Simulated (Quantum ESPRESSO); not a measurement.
# Dipole at the next field: 1T-SnSSe, 1 layer

**Set-up.** Quantum ESPRESSO 7.5, PBE, SG15 norm-conserving; sawtooth field along the normal with dipole correction, ions clamped, threshold 1e-9 Ry; cell area 12.414 Å².

| field (V/Å) | dipole (e Å a cell) |
| --- | --- |
| 0 | −0.02373 |
| 0.1 | 0.01072 |
| 0.2 | 0.04530 |

One more run was made and is withheld. What is the dipole at 0.3 V/Å, and what electrostatic thickness 4πα/A follows from the rows?

**Fit.** The slope is (0.04530 − (−0.02373))/0.2 = 0.3452 e Å²/V, so 4πα/A = 180.95 × 0.3452/12.414 = 5.03 Å. Linear response gives p = −0.02373 + 0.3452 × (0.3) = 0.07981 e Å; a parabola through the three rows gives 0.08001.

**The withheld run.** p = 0.07990 e Å. The line misses by 0.1 % of the induced dipole and the parabola by 0.1 %. The response is linear over this range.

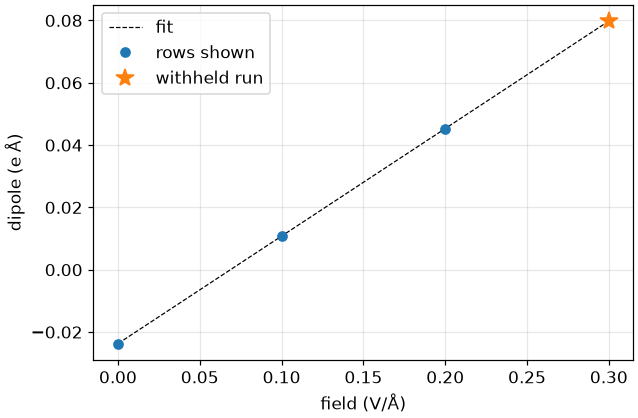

The rows shown, the fit and the withheld run.

**Limits.** Electrons alone respond; local and semilocal functionals tend to overscreen.

Measured cost of this study's runs, whether or not they are used above (Quantum ESPRESSO's pw.x, SCF, PBE, SnSeS, 3 atoms, k-mesh 12×12×1, cutoff 60 Ry): 4 runs, 59 to 68 s each, on 4 MPI ranks of Arm Neoverse V2, shared host.
